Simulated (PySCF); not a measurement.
# C4H8N2: reorganisation energies

Wanted: reorganisation energies for C4H8N2 (`C=C/C(C)=N\N`).

Computed with PySCF 2.14.0 and routines of our own; the level stands in each step. Atoms count from 0.

## 1. The system as given

14 atoms, charge 0, multiplicity 1; geometry from: GFN2-xTB.

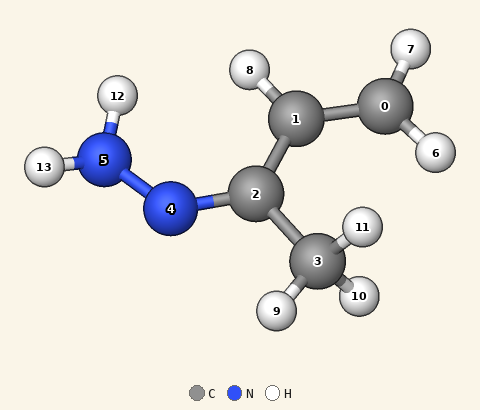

The starting geometry (carbon grey, nitrogen blue, hydrogen white).

## 2. Optimising the geometry at PBE0/6-31G*

What the job is given:

```
{"job": {"xc": "PBE0", "basis": "6-31G*", "grid": 1, "kind": "geom"}, "charge": 0, "multiplicity": 1}
C     -0.735305     1.865034    -0.565376
C      0.158959     1.023776    -0.053707
C     -0.017110    -0.416149     0.069168
C     -1.270962    -1.039779    -0.471474
N      0.812064    -1.237513     0.596884
N      1.952530    -0.875938     1.206967
H     -1.692426     1.536390    -0.930555
H     -0.540274     2.922480    -0.630966
H      1.097409     1.429376     0.307680
H     -1.223464    -2.114577    -0.326767
H     -2.143019    -0.648828     0.049719
H     -1.376871    -0.824930    -1.533232
H      2.374211     0.025105     0.998463
H      2.603580    -1.644919     1.261030
```

The run is started by

```bash
> OMP_NUM_THREADS=1 python excited_run.py task.json out
```

This one command runs all jobs of the session in turn.

The program printed:

```text
step   0  E = -266.35356612  max force = 0.014366
step   1  E = -266.35544991  max force = 0.002834
step   2  E = -266.35560729  max force = 0.002712
step   3  E = -266.35581189  max force = 0.002765
step   4  E = -266.35590163  max force = 0.007313
step   5  E = -266.35609121  max force = 0.001934
step   6  E = -266.35610785  max force = 0.001921
step   7  E = -266.35614680  max force = 0.000826
step   8  E = -266.35615384  max force = 0.000757
step   9  E = -266.35616144  max force = 0.000528
step  10  E = -266.35616395  max force = 0.000149
optimisation converged
```

It took 34 s on 1 thread of Arm Neoverse V1, shared host.

Along the way:

```csv
step,energy from step 0 (eV),largest force component (eV/Å)
0,0.0000,0.7387
1,-0.0513,0.1457
2,-0.0555,0.1395
3,-0.0611,0.1422
4,-0.0636,0.3760
5,-0.0687,0.0995
6,-0.0692,0.0988
7,-0.0702,0.0425
8,-0.0704,0.0389
9,-0.0706,0.0272
10,-0.0707,0.0077
```

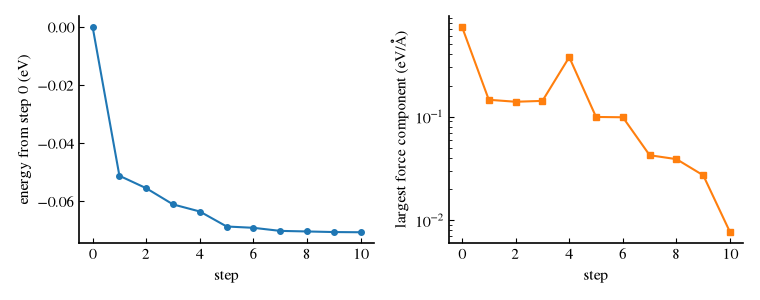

Energy and largest force along the relaxation.

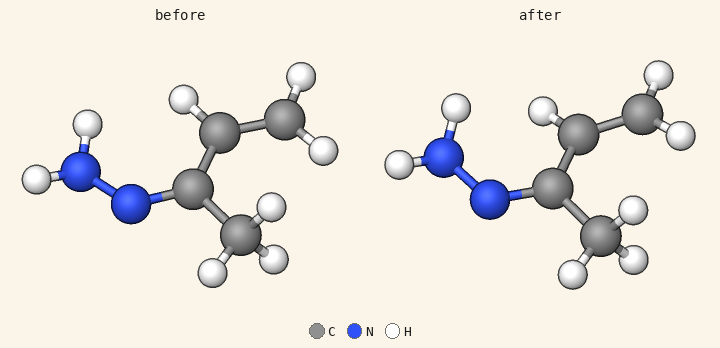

The geometry before (left) and after (right).

Close pairs (by a distance rule), those that changed most:

```csv
bond,before (Å),after (Å),change (Å)
N4–N5,1.343,1.368,+0.025
C0–H6,1.076,1.087,+0.011
C3–H11,1.088,1.098,+0.009
C1–C2,1.456,1.465,+0.009
C2–N4,1.281,1.290,+0.009
C0–H7,1.077,1.086,+0.009
C0–C1,1.330,1.339,+0.009
C3–H10,1.089,1.097,+0.008
```

The final coordinates are the input of the step that follows.

```csv
at the end point,value
point group (found at 0.08 Å tolerance),C1
"rotational constants (GHz, main isotopes)","5.534, 2.856, 1.921"
dipole moment (D),1.85
```

## 3. Relaxation after adding or removing an electron (C4H8N2+ (doublet)): UKS PBE0/6-31G*

What the job is given:

```
{"job": {"kind": "ionopt", "ions": [1], "xc": "PBE0", "basis": "6-31G*", "grid": 1}, "charge": 1, "multiplicity": 2}
C     -0.755580     1.971465    -0.718965
C      0.032799     1.121080    -0.049970
C     -0.124964    -0.335177    -0.030003
C     -1.407290    -0.944977    -0.514898
N      0.767746    -1.153458     0.413948
N      1.960469    -0.656588     0.862563
H     -1.571801     1.630650    -1.350519
H     -0.606204     3.045536    -0.656566
H      0.826562     1.530723     0.574003
H     -1.370886    -2.025930    -0.363509
H     -2.272191    -0.534658     0.020441
H     -1.565032    -0.751198    -1.583904
H      2.347298     0.100713     0.304256
H      2.624310    -1.417575     0.921202
```

Method: UKS PBE0/6-31G* geometry optimisation of the ion from the geometry of its parent, gas phase.

The program printed:

```text
step       E/Eh        max force   <S^2>
  0    -266.06026068   0.075107   0.7654
  1    -266.07856508   0.019426   0.7732
  2    -266.08183075   0.010471   0.7729
  3    -266.08223096   0.007450   0.7735
  4    -266.08266354   0.002753   0.7744
  5    -266.08270094   0.003046   0.7748
  6    -266.08274639   0.001492   0.7748
  7    -266.08276884   0.001296   0.7751
  8    -266.08278437   0.000510   0.7751
  9    -266.08278631   0.000153   0.7752
optimisation converged
```

Wall time 59 s (1 thread of Arm Neoverse V1, shared host).

In short:

```csv
quantity,value
geometry moved (RMSD),0.183 Å
⟨S²⟩,0.775
```

Bonds of the start that changed most:

```csv
bond,start (Å),end (Å)
N4–N5,1.368,1.285
C2–N4,1.290,1.332
C1–C2,1.465,1.435
C0–C1,1.339,1.354
C2–C3,1.500,1.490
N5–H13,1.012,1.016
```

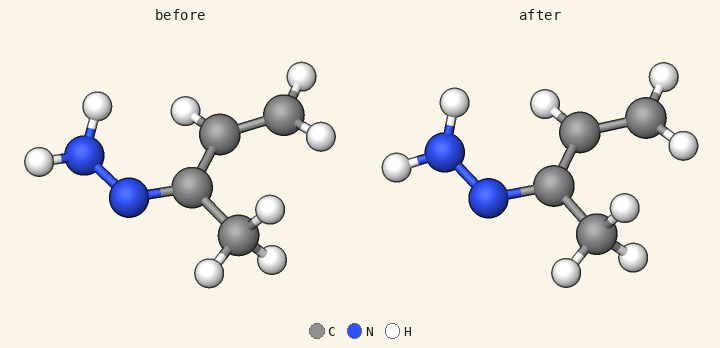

Before and after.

Mulliken spin populations:

C0 0.30; C1 -0.10; C2 0.22; C3 -0.01; N4 0.22; N5 0.40; H6 -0.01; H7 -0.01; H8 0.00; H9 0.00; H10 0.02; H11 0.01; H12 -0.02; H13 -0.02

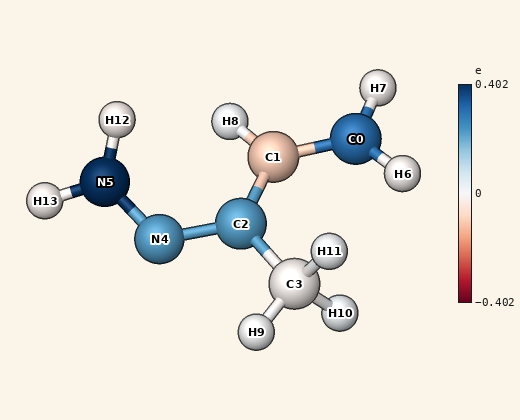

Mulliken spin populations, as colours on the atoms.

Orbitals, density, ELF and potential are computed afterwards from the orbital file.

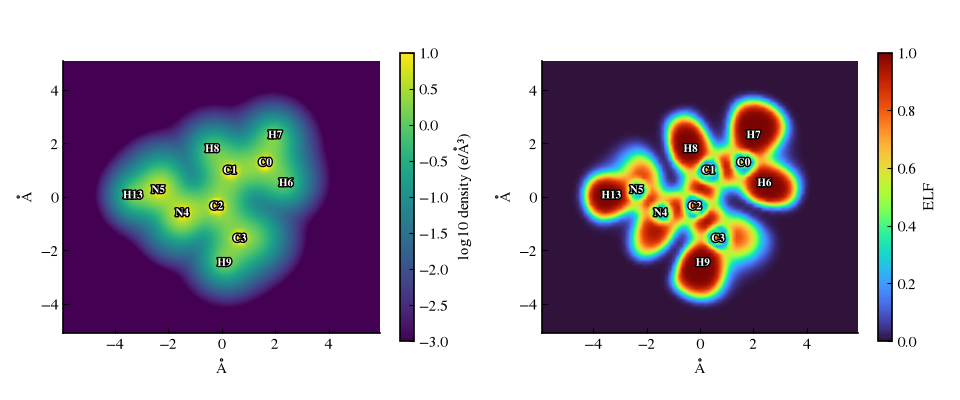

Density (left) and ELF (right) in a plane through or near 11 of the atoms.

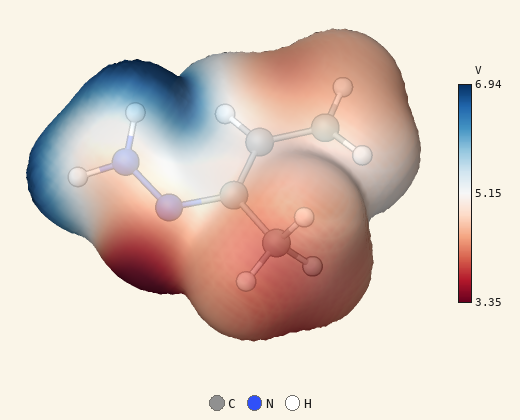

Electrostatic potential on the surface of density 0.002 e/bohr³; red is low, blue high. It runs from 3.35 V near N4 to 6.94 V near H12.

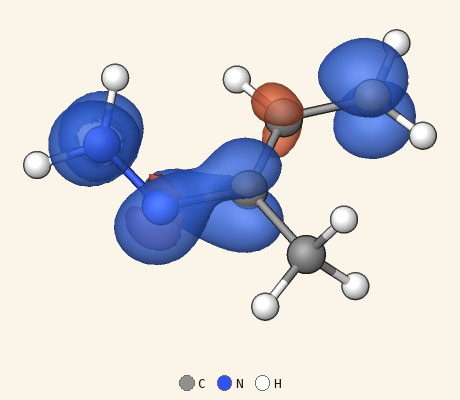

Spin density at ±0.04 e/Å³ (alpha excess blue, beta excess red).

## 4. Reorganisation energies: UKS PBE0/6-31G*

The job, as its differences from that of step 3:

```diff
@@ -1,2 +1,2 @@
-{"job": {"kind": "ionopt", "ions": [1], "xc": "PBE0", "basis": "6-31G*", "grid": 1}, "charge": 1, "multiplicity": 2}
+{"job": {"kind": "reorg", "ions": [1, -1], "xc": "PBE0", "basis": "6-31G*", "grid": 1}, "charge": 0, "multiplicity": 1}
 C     -0.755580     1.971465    -0.718965
```

Level: UKS PBE0/6-31G* four-point reorganisation energy, gas phase.

The program printed:

```text
final grid: 50736 points
cycle   1  E = -266.3180457436  dE =  6.872e-01  |g| = 3.745e-01  |ddm| = 3.533e+00
cycle   2  E = -266.3282897620  dE = -1.024e-02  |g| = 3.271e-01  |ddm| = 8.034e-01
cycle   3  E = -266.3558709691  dE = -2.758e-02  |g| = 3.402e-02  |ddm| = 3.586e-01
cycle   4  E = -266.3560396475  dE = -1.687e-04  |g| = 2.139e-02  |ddm| = 5.236e-02
cycle   5  E = -266.3561528978  dE = -1.133e-04  |g| = 6.489e-03  |ddm| = 2.627e-02
cycle   6  E = -266.3561634519  dE = -1.055e-05  |g| = 1.352e-03  |ddm| = 7.122e-03
cycle   7  E = -266.3561638301  dE = -3.782e-07  |g| = 6.843e-04  |ddm| = 1.860e-03
cycle   8  E = -266.3561639377  dE = -1.076e-07  |g| = 2.080e-04  |ddm| = 8.254e-04
cycle   9  E = -266.3561639482  dE = -1.056e-08  |g| = 3.109e-05  |ddm| = 2.064e-04
cycle  10  E = -266.3561639485  dE = -2.267e-10  |g| = 1.080e-05  |ddm| = 4.327e-05
converged SCF energy = -266.3561639485

hole transfer: vertical 7.9925 eV, relaxation of the ion converged
  adiabatic 7.4390 eV, lambda(ion) 0.5536, lambda(parent) 0.4830, total 1.0366 eV

electron transfer: vertical -1.2835 eV, relaxation of the ion skipped
```

Wall time 7.2 s (1 thread of Arm Neoverse V1, shared host).

## 5. Relaxation after adding or removing an electron (C4H8N2+ (doublet)): UKS PBE0/6-31G*

The job, as its differences from that of step 4:

```diff
@@ -1,2 +1,2 @@
-{"job": {"kind": "reorg", "ions": [1, -1], "xc": "PBE0", "basis": "6-31G*", "grid": 1}, "charge": 0, "multiplicity": 1}
+{"job": {"kind": "ionopt", "ions": [1], "xc": "PBE0", "basis": "6-31G*", "grid": 1, "maxiter": 30}, "charge": 1, "multiplicity": 2}
 C     -0.755580     1.971465    -0.718965
```

With the program's defaults for keys left out, this is: UKS PBE0/6-31G* geometry optimisation of the ion from the geometry of its parent, gas phase.

The program printed:

```text
step       E/Eh        max force   <S^2>
  0    -266.06026068   0.075107   0.7654
  1    -266.07856508   0.019426   0.7732
  2    -266.08183075   0.010471   0.7729
  3    -266.08223096   0.007450   0.7735
  4    -266.08266354   0.002753   0.7744
  5    -266.08270094   0.003046   0.7748
  6    -266.08274639   0.001492   0.7748
  7    -266.08276884   0.001296   0.7751
  8    -266.08278437   0.000510   0.7751
  9    -266.08278631   0.000153   0.7752
optimisation converged
```

It took 54 s on 1 thread of Arm Neoverse V1, shared host.

In short:

```csv
quantity,value
geometry moved (RMSD),0.183 Å
⟨S²⟩,0.775
```

Bonds of the start that changed most:

```csv
bond,start (Å),end (Å)
N4–N5,1.368,1.285
C2–N4,1.290,1.332
C1–C2,1.465,1.435
C0–C1,1.339,1.354
C2–C3,1.500,1.490
N5–H13,1.012,1.016
```

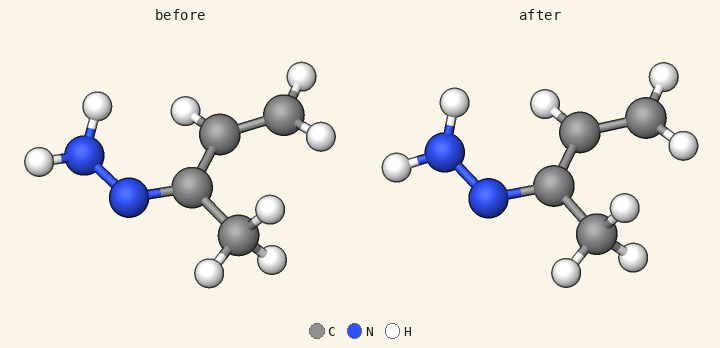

Before and after.

## 6. Reorganisation energies: UKS PBE0/6-31G*

The job, as its differences from that of step 5:

```diff
@@ -1,2 +1,2 @@
-{"job": {"kind": "ionopt", "ions": [1], "xc": "PBE0", "basis": "6-31G*", "grid": 1, "maxiter": 30}, "charge": 1, "multiplicity": 2}
+{"job": {"kind": "reorg", "ions": [1], "xc": "PBE0", "basis": "6-31G*", "grid": 1, "maxiter": 30}, "charge": 0, "multiplicity": 1}
 C     -0.755580     1.971465    -0.718965
```

With the program's defaults for keys left out, this is: UKS PBE0/6-31G* four-point reorganisation energy, gas phase.

The program printed:

```text
final grid: 50736 points
cycle   1  E = -266.3180457436  dE =  6.872e-01  |g| = 3.745e-01  |ddm| = 3.533e+00
cycle   2  E = -266.3282897620  dE = -1.024e-02  |g| = 3.271e-01  |ddm| = 8.034e-01
cycle   3  E = -266.3558709691  dE = -2.758e-02  |g| = 3.402e-02  |ddm| = 3.586e-01
cycle   4  E = -266.3560396475  dE = -1.687e-04  |g| = 2.139e-02  |ddm| = 5.236e-02
cycle   5  E = -266.3561528978  dE = -1.133e-04  |g| = 6.489e-03  |ddm| = 2.627e-02
cycle   6  E = -266.3561634519  dE = -1.055e-05  |g| = 1.352e-03  |ddm| = 7.122e-03
cycle   7  E = -266.3561638301  dE = -3.782e-07  |g| = 6.843e-04  |ddm| = 1.860e-03
cycle   8  E = -266.3561639377  dE = -1.076e-07  |g| = 2.080e-04  |ddm| = 8.254e-04
cycle   9  E = -266.3561639482  dE = -1.056e-08  |g| = 3.109e-05  |ddm| = 2.064e-04
cycle  10  E = -266.3561639485  dE = -2.267e-10  |g| = 1.080e-05  |ddm| = 4.327e-05
converged SCF energy = -266.3561639485

hole transfer: vertical 7.9925 eV, relaxation of the ion converged
  adiabatic 7.4390 eV, lambda(ion) 0.5536, lambda(parent) 0.4830, total 1.0366 eV
```

Run time: 2.1 s. Hardware: 1 thread of Arm Neoverse V1, shared host.

## 7. Results

```
                                            quantity                 value
                                         point group                    C1
                rotational constants (main isotopes)  5.53, 2.86, 1.92 GHz
     geometry moved (RMSD) (step 3, UKS PBE0/6-31G*)               0.183 Å
hole reorganisation energy (step 4, UKS PBE0/6-31G*)             1.0366 eV
     geometry moved (RMSD) (step 5, UKS PBE0/6-31G*)               0.183 Å
hole reorganisation energy (step 6, UKS PBE0/6-31G*)             1.0366 eV
```

In words: Over 10 steps the energy fell by 0.071 eV; of the close pairs, N4–N5 changed most, 1.343 to 1.368 Å. In steps 3, 5 (relaxation after adding or removing an electron), among the bonds N4–N5 changes most, from 1.368 to 1.285 Å.
